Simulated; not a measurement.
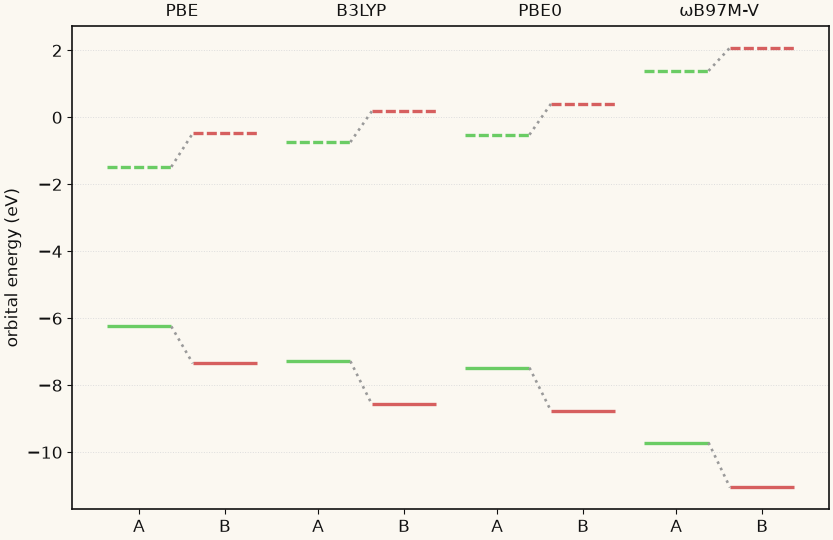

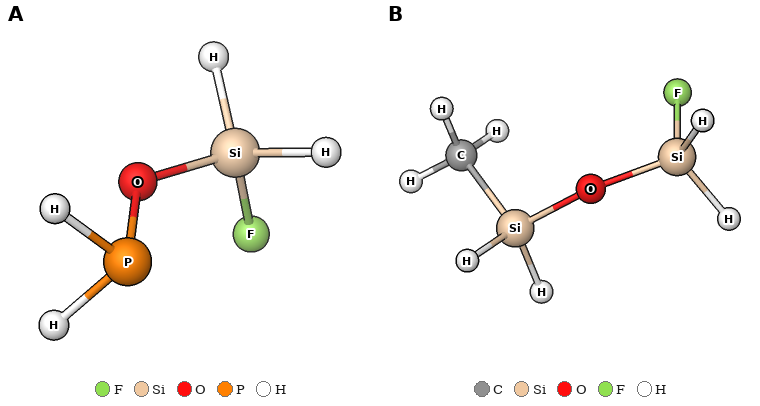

One change: A, SiPH₄OF (SMILES F[SiH2]OP), becomes B, CH₇FOSi₂ (SMILES C[SiH2]O[SiH2]F). PH₂ on O is replaced by CH₅Si (bound through Si). HOMO (solid) and LUMO (dashed) computed in def2-TZVPP at PBE0-D4/def2-TZVP geometries, both minima by their frequencies, gas phase. Empty levels above zero depend strongly on the basis.

What does the change do to HOMO and LUMO?

PBE: the HOMO falls by 1.10 eV, the LUMO rises by 1.00 eV, and the separation goes from 4.76 to 6.87 eV. B3LYP: the HOMO falls by 1.29 eV, the LUMO rises by 0.92 eV, and the separation goes from 6.54 to 8.75 eV. PBE0: the HOMO falls by 1.29 eV, the LUMO rises by 0.92 eV, and the separation goes from 6.95 to 9.17 eV. ωB97M-V: the HOMO falls by 1.34 eV, the LUMO rises by 0.70 eV, and the separation goes from 11.10 to 13.13 eV.

Do the functionals agree on the effect?

They agree on the direction for both levels; the HOMO shift lies between −1.34 and −1.10 eV and the LUMO shift between 0.70 and 1.00 eV, while the separations themselves differ by up to 6.3 eV between functionals.

Note: one conformer of each flexible molecule.
